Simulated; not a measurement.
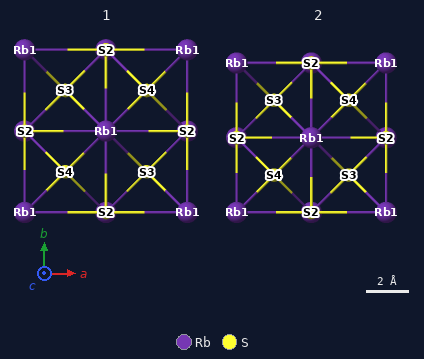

Two geometries of crystalline RbS3 (built on the BiF3 (D0_3)_225 type) (coarse preliminary run), drawn at one scale. One is the start of a relaxation, the other its converged end. The picture is a ball-and-stick view of the conventional cell (4 times the calculation's cell), seen along the c axis. Lengths and directions refer to the drawn axes.

All numbers below come from an electronic-structure code, DFT PBE, scalar-relativistic, plane waves, PAW. Set-up: plane-wave cutoff 420 eV; k-point mesh 4 × 4 × 4; occupations gaussian; smearing width 0.1 eV; no spin polarisation; cell and atoms relaxed; force threshold 0.04 eV/Å; at most 70 steps.

Question: Which geometry has the lower energy?

Answer: Structure 2 is the relaxed one. Case: BiF3 (D0_3) type (Fm-3m, No. 225). The atoms keep their places relative to the cell (all moves are under 0.005 Å). The volume changes by −22.4 %, with a = b = c 7.808 → 7.175 Å (−8.1 %). Some distances before and after: Rb1–S2 3.904 → 3.587 Å, Rb1–S3 3.381 → 3.107 Å. The space group stays Fm-3m (No. 225). Over 3 accepted moves (4 points after the start) the energy falls by 137 meV per atom. All forces vanish by symmetry, so only the cell relaxes. The pressure goes from −4.93 to −0.25 GPa. The SCF was repeated once at an unchanged geometry on a basis and grid sized afresh for the cell, which shifted the energy by 0.1 meV per atom at most.

Run time: the PBE cell relaxation behind this (4 atoms in its input) needed 3.8 s of wall time on one thread of Intel Xeon 6975P-C (Granite Rapids), with a peak memory of 0.4 GiB. Command: `dft run input.yaml --threads 1 --pin off --max-ram 2560MiB --backend cpu --events-out ev --progress --plain --runs-dir out`. The host was shared with other jobs. The program was a development build.
